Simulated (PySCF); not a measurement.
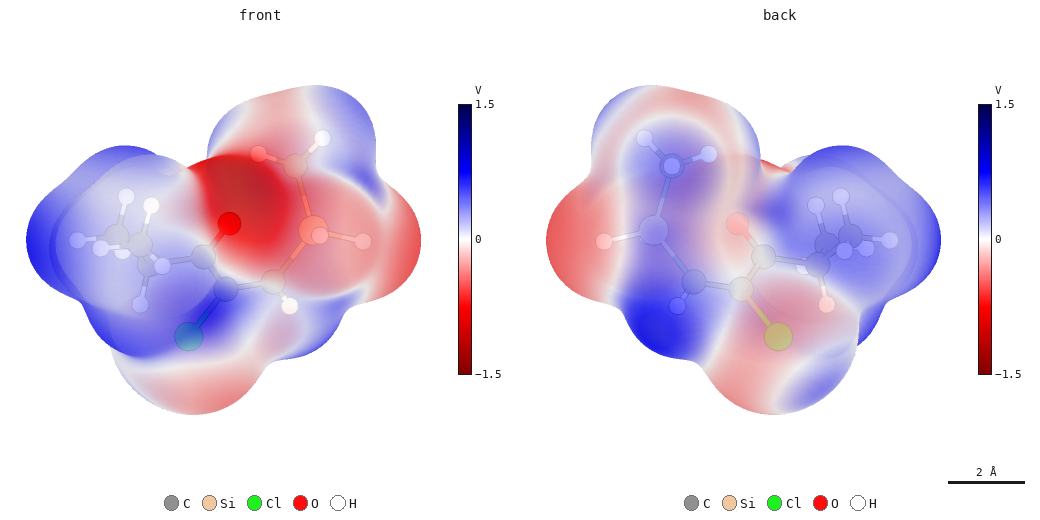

Figure 1: C$_{7}$H$_{13}$ClOSi (SMILES C[SiH2]/C=C(/Cl)C(=O)C(C)C). The electrostatic potential painted on the density surface at 0.001 e/bohr³, seen from the front and from behind; the colour scale runs from red (negative) to blue (positive).

Geometry: GFN2-xTB.

These are results of PBE0/pcSseg-1, SCF density, gas phase, non-relativistic (PySCF), not measurements.

```yaml
atoms:
  - { symbol: C, position_ang: [2.4739, 1.7217, -0.7326] }
  - { symbol: Si, position_ang: [2.5899, 0.5421, 0.7528] }
  - { symbol: C, position_ang: [1.9443, -1.1884, 0.3136] }
  - { symbol: C, position_ang: [0.6448, -1.4427, 0.1941] }
  - { symbol: Cl, position_ang: [0.0410, -3.0290, -0.2018] }
  - { symbol: C, position_ang: [-0.3249, -0.3609, 0.4183] }
  - { symbol: O, position_ang: [0.1039, 0.7459, 0.6841] }
  - { symbol: C, position_ang: [-1.8011, -0.6404, 0.2684] }
  - { symbol: C, position_ang: [-2.1283, -0.5258, -1.2271] }
  - { symbol: C, position_ang: [-2.6238, 0.3511, 1.0849] }
  - { symbol: H, position_ang: [2.9459, 1.2868, -1.6094] }
  - { symbol: H, position_ang: [1.4499, 1.9699, -0.9857] }
  - { symbol: H, position_ang: [2.9948, 2.6458, -0.5044] }
  - { symbol: H, position_ang: [4.0381, 0.2699, 0.9210] }
  - { symbol: H, position_ang: [2.1200, 1.0237, 2.0473] }
  - { symbol: H, position_ang: [2.6531, -1.9867, 0.1603] }
  - { symbol: H, position_ang: [-2.0116, -1.6610, 0.5988] }
  - { symbol: H, position_ang: [-1.5621, -1.2508, -1.8067] }
  - { symbol: H, position_ang: [-3.1886, -0.7075, -1.3846] }
  - { symbol: H, position_ang: [-1.8890, 0.4731, -1.5855] }
  - { symbol: H, position_ang: [-2.3767, 1.3697, 0.7972] }
  - { symbol: H, position_ang: [-3.6849, 0.1846, 0.9185] }
  - { symbol: H, position_ang: [-2.4133, 0.2359, 2.1456] }
```

**Where is the surface potential most negative and most positive?**

The most negative region (about −1.1 V) lies over O7, the most positive (about +0.8 V) over C6 and H16. Cl5 shows a σ-hole: about +0.4 V at the tip opposite its bond, against about −0.1 V on its flanks. O7 is a likely acceptor of a hydrogen bond.

**What dipole moment does the calculation give?**

Its dipole moment is 1.80 D.

The PBE0/pcSseg-1 NMR shielding run behind this (23 atoms in its input) needed 2.5 min on one thread of Arm Neoverse N1, with a peak memory of 1.1 GiB. The host was shared with other jobs, which can slow a run.
